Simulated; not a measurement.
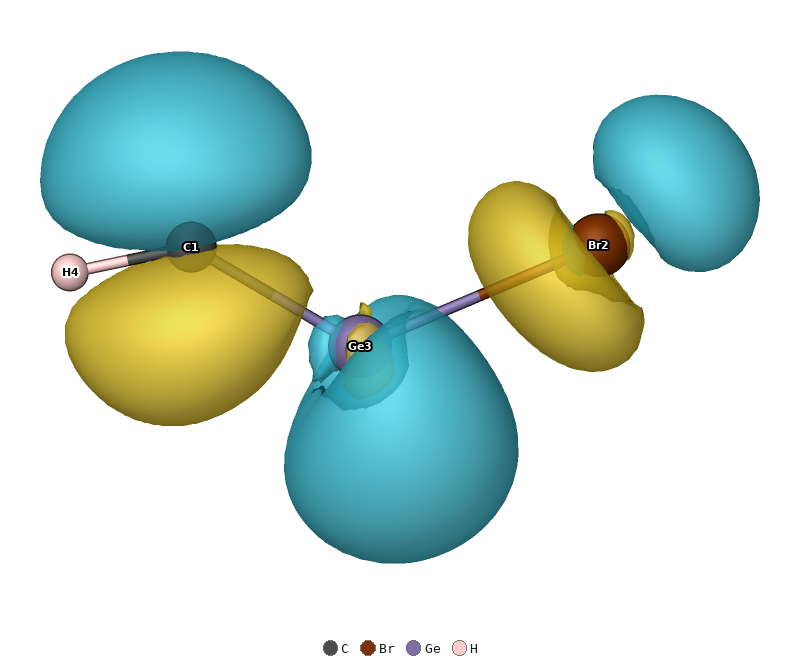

CHBrGe. The LUMO at ±0.1 Å⁻³ᐟ² (yellow and cyan are the two phases), seen across its widest extent.

Geometry: PBE0-D3(BJ)/def2-SVP.

All numbers below come from isolated molecule in a Gaussian basis; Kohn-Sham density functional theory, functional PBE0.

```xyz
4

C    -3.4682   -0.2586    0.6387
Br   -0.3079   -1.8648    1.2774
Ge   -2.4783   -1.6854    0.5765
H    -4.4901    0.0316    0.3672
```

Describe this orbital and give its energy.

It lies mainly on C1 (about 45 %), Ge3 (about 35 %) and Br2 (about 15 %); it is symmetric in the molecular plane (an in-plane orbital: σ, lone-pair or in-plane π type). Its energy is −3.84 eV.

Timing: the run behind this (4 atoms in its input) needed 9.6 s of wall time on one thread of Arm Neoverse V1. The host was shared, so the time is rough. The program was a development build.
